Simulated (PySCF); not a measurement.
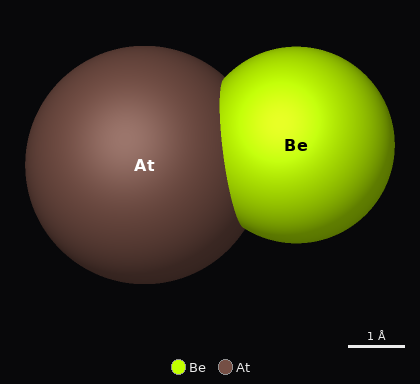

A diatomic species, drawn at its SCS-MP2/def2-SVPD bond length. The species has charge −1 and is a spin singlet. Program: PySCF 2.14.0; Be def2-SVPD, At def2-SVPD with ECP60; scalar-relativistic core potentials.

Give the equilibrium distance, the harmonic wavenumber and the dissociation energy to ground-configuration atoms with B3LYP/def2-SVPD; HSE06/def2-SVPD; PBE/def2-SVPD; SCS-MP2/def2-SVPD.

The species is BeAt(-).

```csv
level,r_e (Å),ω_e (cm⁻¹),D_e (eV)
B3LYP/def2-SVPD,2.707,241,0.63
HSE06/def2-SVPD,2.683,259,0.79
PBE/def2-SVPD,2.671,267,0.86
SCS-MP2/def2-SVPD,2.810,194,0.40
```
